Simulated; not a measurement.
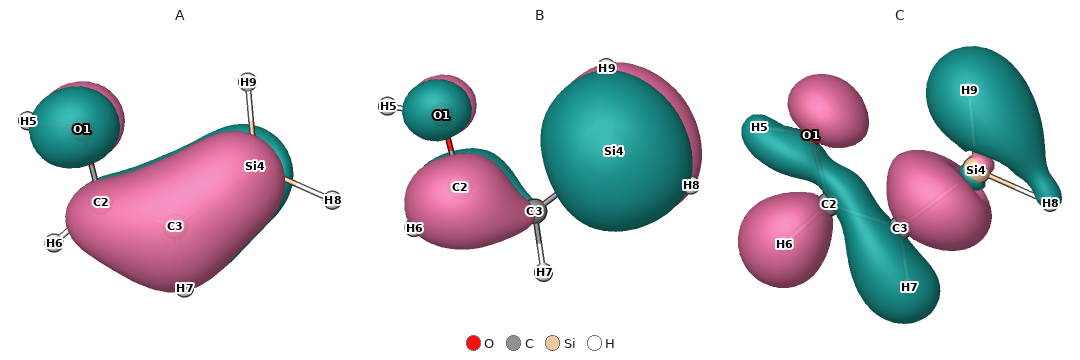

Figure 1: C$_{2}$H$_{5}$OSi (charge +1). Three frontier orbitals at ±0.1 Å⁻³ᐟ² (teal and pink are the two phases), in no order.

Geometry: PBE0-D4/def2-TZVP.

Method: RKS PBE0-D4/def2-TZVPP.

The calculation's input:

```
crystal:
  periodic: [false, false, false]
  atoms:
    - {symbol: O, position_ang: [0.332452, 0.302242, -1.654598]}
    - {symbol: C, position_ang: [0.177872, 1.017552, -0.577252]}
    - {symbol: C, position_ang: [-0.271231, 0.476880, 0.599005]}
    - {symbol: Si, position_ang: [-0.694455, -1.212877, 0.826975]}
    - {symbol: H, position_ang: [0.655469, 0.818669, -2.405707]}
    - {symbol: H, position_ang: [0.421496, 2.077700, -0.643139]}
    - {symbol: H, position_ang: [-0.364635, 1.159343, 1.436896]}
    - {symbol: H, position_ang: [-1.164456, -1.659793, 2.146905]}
    - {symbol: H, position_ang: [-0.595109, -2.200113, -0.258912]}
basis:
  gaussian: {orbitals: def2-TZVPP}
total_charge: 1
hamiltonian: {xc: pbe0, dispersion: d4}
output: {orbitals: {seedname: orbitals}}
```

Launched as:

```sh
dft run in.yaml --threads 2 --pin off --events-out ev --progress --plain --max-ram 4352MiB
```

Order the three orbitals by energy and name them.

C is the HOMO−1 (−15.30 eV). It lies mainly on C3 (about 25 %), Si4 (about 20 %), O1 (about 15 %), C2 (about 15 %), H9 (about 10 %) and H6 (about 10 %); it is symmetric in the molecular plane (an in-plane orbital: σ, lone-pair or in-plane π type). A is the HOMO (−13.10 eV). Its weight (Hirshfeld) is mainly on C3 (about 40 %), Si4 (about 20 %), O1 (about 20 %) and C2 (about 15 %); it changes sign across the molecular plane (π type); π-bonding across C2–C3 and C3–Si4; π-antibonding (a node) across O1–C2. B is the LUMO (−8.22 eV). It lies mainly on Si4 (about 55 %), C2 (about 20 %), C3 (about 5 %) and O1 (about 5 %); it changes sign across the molecular plane (π type); π-bonding across C2–C3.

What is the HOMO–LUMO gap?

4.88 eV between the orbital energies.

Run time: the PBE0-D4/def2-TZVPP run behind this (9 atoms in its input) needed 3.5 s on 2 threads of Arm Neoverse V1. The host was shared, and the program was a development build.
